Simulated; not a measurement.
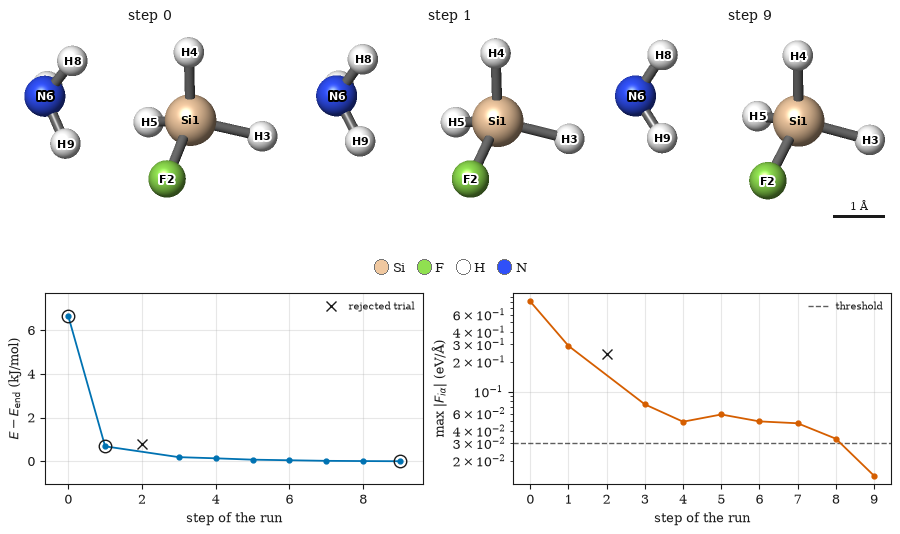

Frames of a relaxation of SiNH6F, marked on the history of the run. A ball-and-stick model, seen at a tilt.

The run was meant to prepare an end point of a later path (reaction) calculation, from a guessed geometry; whether the relaxed structure still is that end point isn't judged here.

These are results of RKS PBE0-D4/def2-SVP, not measurements.

Input file:
```yaml
crystal:
  periodic: [false, false, false]
  atoms:
    - { symbol: Si, position_ang: [0.18759, 0.033472, -0.022509] }
    - { symbol: F, position_ang: [0.338053, -0.102773, 1.577522] }
    - { symbol: H, position_ang: [1.580128, 0.071293, -0.554931] }
    - { symbol: H, position_ang: [-0.493852, 1.303993, -0.38721] }
    - { symbol: H, position_ang: [-0.505283, -1.158277, -0.581104] }
    - { symbol: "N", position_ang: [-2.55727, -0.061847, 1.259819] }
    - { symbol: H, position_ang: [-2.603879, -0.635298, 0.424652] }
    - { symbol: H, position_ang: [-2.425141, 0.906642, 0.988628] }
    - { symbol: H, position_ang: [-1.751446, -0.357206, 1.835333] }
basis:
  gaussian: { orbitals: def2-SVP }
hamiltonian:
  xc: pbe0
  dispersion: d4
relax:
  f_tol: 0.03
  max_steps: 50
```

Command:
```bash
dft run input.yaml --threads 1 --pin off --max-ram 2048MiB --backend cpu --events-out ev --progress --plain --runs-dir out
```

Q: What happens along the run?

A: The energy falls by 6.65 kJ/mol in 8 accepted moves (9 points after the start). Largest force component: 0.82 eV/Å at the start, 0.014 eV/Å at the end. The line search rejected the trial step at point 2 of the run, counted from 0. The largest move after the best rigid fit is that of H7, 0.29 Å. Largest moves by element: H 0.29 Å, N 0.20 Å, Si 0.17 Å, F 0.13 Å. Among the contacts that change: Si1–F2 1.613 → 1.631 Å, N6–H9 1.033 → 1.018 Å, N6–H7 1.014 → 1.018 Å. Among the angles between lasting bonds that change: H7–N6–H8 109.0° → 107.0°. The run took 28 s on 1 thread of Arm Neoverse V1, on a shared host, peak memory 0.13 GiB. From step 0 to 1: H8 moves most (0.20 Å), energy −5.97 kJ/mol. From step 1 to 9: H7 moves most (0.19 Å), energy −0.68 kJ/mol.

```json
{"step": "0", "E − E(0), kJ/mol": "0.00", "largest force component, eV/Å": "0.8156", "note": ""}
{"step": "1", "E − E(0), kJ/mol": "-5.97", "largest force component, eV/Å": "0.2901", "note": ""}
{"step": "2", "E − E(0), kJ/mol": "-5.88", "largest force component, eV/Å": "0.2402", "note": "rejected"}
{"step": "3", "E − E(0), kJ/mol": "-6.47", "largest force component, eV/Å": "0.0742", "note": ""}
{"step": "4", "E − E(0), kJ/mol": "-6.52", "largest force component, eV/Å": "0.0496", "note": ""}
{"step": "5", "E − E(0), kJ/mol": "-6.58", "largest force component, eV/Å": "0.0587", "note": ""}
{"step": "6", "E − E(0), kJ/mol": "-6.61", "largest force component, eV/Å": "0.0499", "note": ""}
{"step": "7", "E − E(0), kJ/mol": "-6.64", "largest force component, eV/Å": "0.0478", "note": ""}
{"step": "8", "E − E(0), kJ/mol": "-6.65", "largest force component, eV/Å": "0.0334", "note": ""}
{"step": "9", "E − E(0), kJ/mol": "-6.65", "largest force component, eV/Å": "0.0141", "note": ""}
```
